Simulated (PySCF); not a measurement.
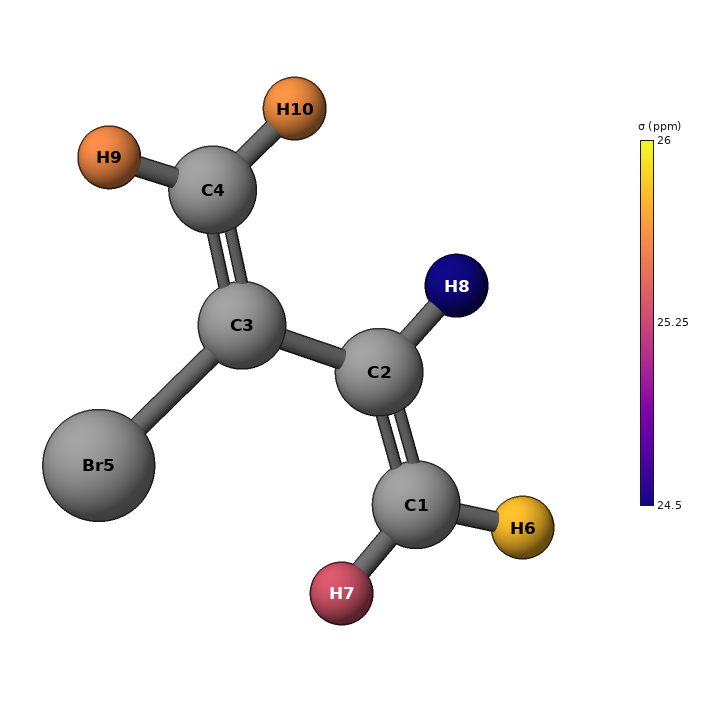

Atoms are coloured by their isotropic NMR shieldings (H only, the others grey). The geometry was computed by an optimisation with PBE0-D3(BJ)/def2-SVP. No frequency run is at hand to confirm it as a minimum. Method: GIAO KT2/pcSseg-2 NMR shielding, non-relativistic, gas phase (PySCF 2.14.0).

List the isotropic NMR shieldings of the H atoms.

```tsv
atom	σ (ppm)
H6	25.78
H7	25.33
H8	24.51
H9	25.58
H10	25.61
```

The KT2/pcSseg-2 NMR shielding run behind this (10 atoms in its input) took 59 s on one thread (processor not recorded).
